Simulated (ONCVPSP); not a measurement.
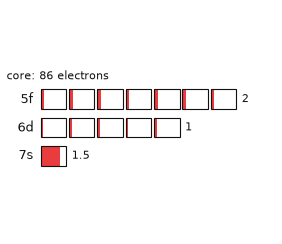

The valence shells of the reference configuration: a box for each of the 2l + 1 orbitals, shaded by the share of the shell that is filled, with the electron count at the right.

# Run report: Pa, pseudopotential generation

System: protactinium (Pa, Z = 91), core [Rn], reference valence 5f2 6d1 7s1.5 (an ion of charge +0.5), valence charge 5.
Method: ONCV potential, PBEsol, scalar-relativistic, made with ONCVPSP 4.0.1.

Input file:
```
# ATOM AND REFERENCE CONFIGURATION
# atsym  z   nc   nv     iexc    psfile
  Pa 91.00   15    3  -116133      upf
#
#   n    l    f
    1    0    2.00
    2    0    2.00
    2    1    6.00
    3    0    2.00
    3    1    6.00
    3    2   10.00
    4    0    2.00
    4    1    6.00
    4    2   10.00
    4    3   14.00
    5    0    2.00
    5    1    6.00
    5    2   10.00
    6    0    2.00
    6    1    6.00
    5    3    2.00
    6    2    1.00
    7    0    1.50
#
# PSEUDOPOTENTIAL AND OPTIMIZATION
# lmax
    3
#
#   l,   rc,      ep,       ncon, nbas, qcut
    0    2.80    0.00    5    8    2.40
    1    3.55    0.04    4    8    2.60
    2    3.50    0.00    4    9    4.10
    3    1.55    0.00    5   10   10.90
#
# LOCAL POTENTIAL
# lloc, lpopt,  rc(5),   dvloc0
    4    5    1.05    6.00
#
# VANDERBILT-KLEINMAN-BYLANDER PROJECTORs
# l, nproj, debl
    0    1    2.00
    1    2    1.80
    2    2    2.90
    3    3    2.50
#
# MODEL CORE CHARGE
# icmod, fcfact, rcfact
    3    1.75    1.30
#
# LOG DERIVATIVE ANALYSIS
# epsh1, epsh2, depsh
   -2.00    5.00    0.02
#
# OUTPUT GRID
# rlmax, drl
    6.00    0.01
#
# TEST CONFIGURATIONS
# ncnf
    4
# nvcnf
#   n    l    f
    3
    5    3    2.00
    6    2    1.00
    7    0    2.00
#
    3
    5    3    2.00
    6    2    1.00
    7    0    1.00
#
    3
    5    3    2.00
    6    2    1.00
    7    0    0.00
#
    3
    5    3    1.00
    6    2    1.00
    7    0    2.00
#
```

Run as:
```bash
oncvpsp.x < Pa.dat > Pa.out
```

Log (extracts):
```
ONCVPSP  (Optimized Norm-Conservinng Vanderbilt PSeudopotential)
scalar-relativistic version 4.0.1

#   n    l    f        energy (Ha)
    1    0    2.00    -4.1534434E+03
    2    0    2.00    -7.7342429E+02
    2    1    6.00    -6.4461605E+02
    3    0    2.00    -1.9458561E+02
    3    1    6.00    -1.5874870E+02
    3    2   10.00    -1.2722403E+02
    4    0    2.00    -4.9271727E+01
    4    1    6.00    -3.7566004E+01
    4    2   10.00    -2.5638212E+01
    4    3   14.00    -1.2926510E+01
    5    0    2.00    -1.0931634E+01
    5    1    6.00    -7.3382319E+00
    5    2   10.00    -3.5248681E+00
    6    0    2.00    -1.7857407E+00
    6    1    6.00    -9.2898964E-01
    5    3    2.00    -1.9148665E-01
    6    2    1.00    -1.8429267E-01
    7    0    1.50    -2.4290112E-01

Reference configufation results
  iterations    26
  all-electron total energy (Ha)   -2.71991160D+04

Begin loop to  construct optimized pseudo wave functions
and semi-local pseudopoentials for all angular momenta

Calculating optimized projector #   1

 for l=   0

    Fraction of norm inside rc  0.167540
    Optimizing pswf for qcut=   2.41 a_B^-1,  ecut=   2.89 Ha

optimize: ERROR ps0norm > uunorm, code will stop
```

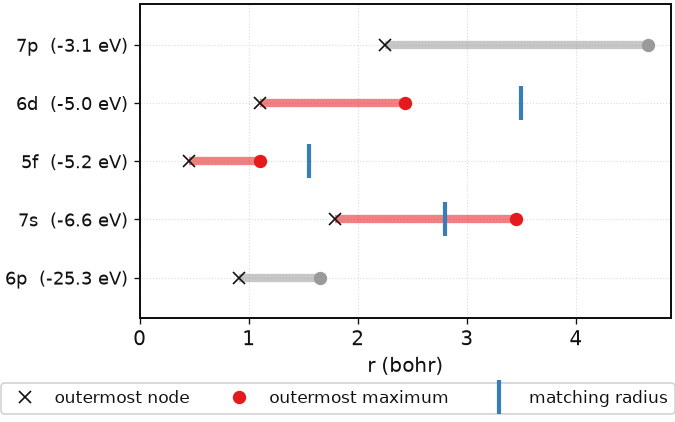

Outer shells of the all-electron reference atom: each bar runs from the outermost node (or the nucleus) to the outermost maximum of u(r); the tick is the radius chosen for the pseudo-wave. Shells without a tick have no pseudo-wave of their own. Levels, nodes and maxima are from ld1.x, scalar-relativistic.

- Radii against the shells: 7s: 2.80 bohr, between node and maximum; 5f: 1.55 bohr, outside the maximum; 6d: 3.50 bohr, outside the maximum.

What the run reported:

| quantity | value |
| --- | --- |
| outcome | ended with an error |
| hardware | 1 CPU thread, shared host |

What went wrong:

The generator stopped with the message “optimize: ERROR ps0norm > uunorm, code will stop”. In words: the continuity conditions at rc already need more norm inside rc than the all-electron wave has, so norm conservation cannot be met. It was at work on the s channel when it stopped.

Time and hardware: the ONCVPSP run behind this lasted 0.44 s of wall time on one thread (processor not recorded).
